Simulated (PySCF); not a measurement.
## Electronic structure of C₃H₉AlF₃N in real space

Input file:

```
{"job": {"kind": "uv", "xc": "CAM-B3LYP", "basis": "def2-SVPD", "nstates": 8, "ntriplets": 3}, "charge": 0, "multiplicity": 1}
C     -1.154001    -0.932857     1.104097
C     -0.794048     0.346707     0.331699
Al     0.893295     0.002749    -0.829904
N      2.337586     0.463424     0.532550
C     -1.557710     0.384695    -0.946292
F     -0.920477    -0.438978    -1.870105
F     -2.834597    -0.034518    -0.954472
F     -1.559366     1.589916    -1.524036
H     -2.230407    -1.044583     1.235776
H     -0.686889    -0.912474     2.086409
H     -0.781139    -1.806734     0.563916
H     -1.112200     1.221462     0.908058
H      1.253987    -1.510594    -0.966527
H      1.269512     1.081810    -1.886487
H      3.193969     0.223815     0.043300
H      2.371892     1.453344     0.766930
H      2.303594    -0.075155     1.395179
```

Command:

```sh
OMP_NUM_THREADS=1 python probes_run.py task.json out
```

Geometry: GFN2-xTB.

Theory: PySCF 2.14.0, CAM-B3LYP/def2-SVPD, SCF density, gas phase.

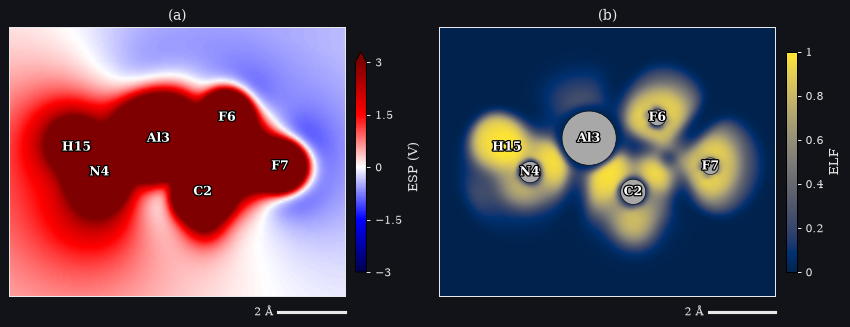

Figure 1. (a) molecular electrostatic potential; (b) electron localisation function on the plane of atoms C2, Al3 and F6. Grey discs cover the atomic cores in the ELF map.

Question: What does the map show?

Answer:
- Atoms in the plane: C, Al, N, F and H.
- Al–N (2.04 Å): the ELF peaks at about 0.95 in the valence shell of N, 0.7 Å from its nucleus, and is about 0.75 at the midpoint.
- C–Al (2.08 Å): the ELF peaks at about 0.95 between the atoms; a polar covalent bond.
- Al–F (2.14 Å): the ELF is about 0.20 at the midpoint.
- N–H (1.01 Å): the ELF climbs to about 1 towards the hydrogen, as it does in any bond to H; an ordinary covalent bond to hydrogen.
- The ELF also peaks beside F7 and F6, away from the bonds: lone-pair regions.
- In this plane, outside the dense part of the molecule, the potential is most negative (−0.9 V) near F7.

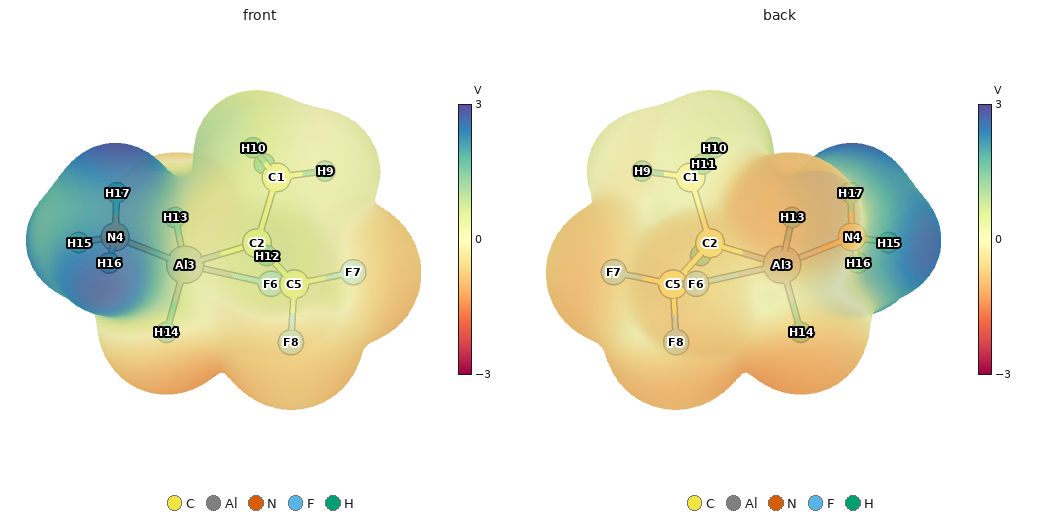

Figure 2. The electrostatic potential painted on the density surface at 0.002 e/bohr³, seen from the front and from behind; red is negative and blue positive.

Question: Describe the electrostatic potential map.

Answer: The most negative region (about −1.2 V) lies over H14, the most positive (about +2.8 V) over H16 and H17.

Question: What dipole moment does the calculation give?

Answer: Its dipole moment is 6.51 D.

Time and hardware: a run of the TDDFT CAM-B3LYP/def2-SVPD calculation behind this (17 atoms in its input) took 2.2 min (wall time) on one thread of Arm Neoverse N1, with a peak memory of 1.1 GiB. The host was shared with other jobs, which can slow a run.
